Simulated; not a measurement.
# Structure: Puckered GeSe 3 layers

Puckered GeSe 3 layers; a = 4.333 Å and b = 3.924 Å in the plane. This is the relaxed structure, by PBE with D3(BJ) dispersion.

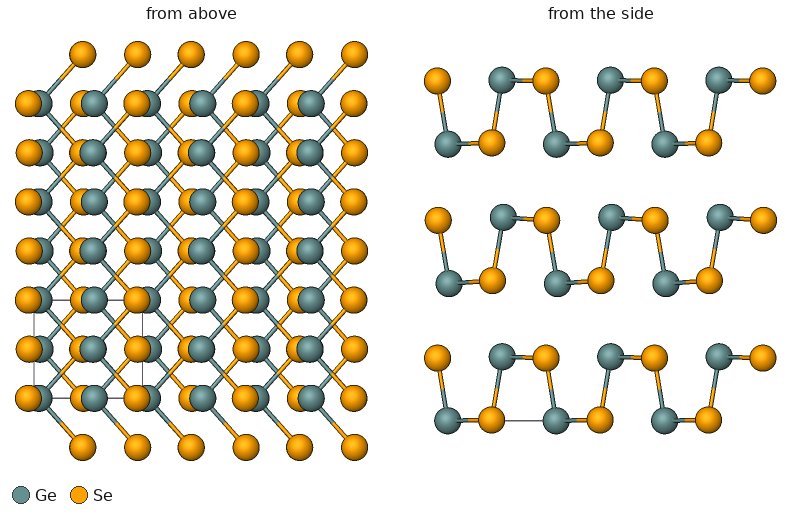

Three layers lie on one another. The gap between them, from the highest nuclei of one to the lowest of the next, measures 2.92 Å, and no bonds cross it. The closest atoms on its two sides are 3.60 Å apart. Each Ge has three Se neighbours, 2.54–2.63 Å away.

The run (cell relaxation, PBE-D3(BJ), GeSe, 12 atoms, k-mesh 8×8×1, cutoff 420 eV) took 11 min on 4 threads of Intel Xeon Platinum 8259CL at 2.50GHz (Skylake/Cascade Lake), shared host.
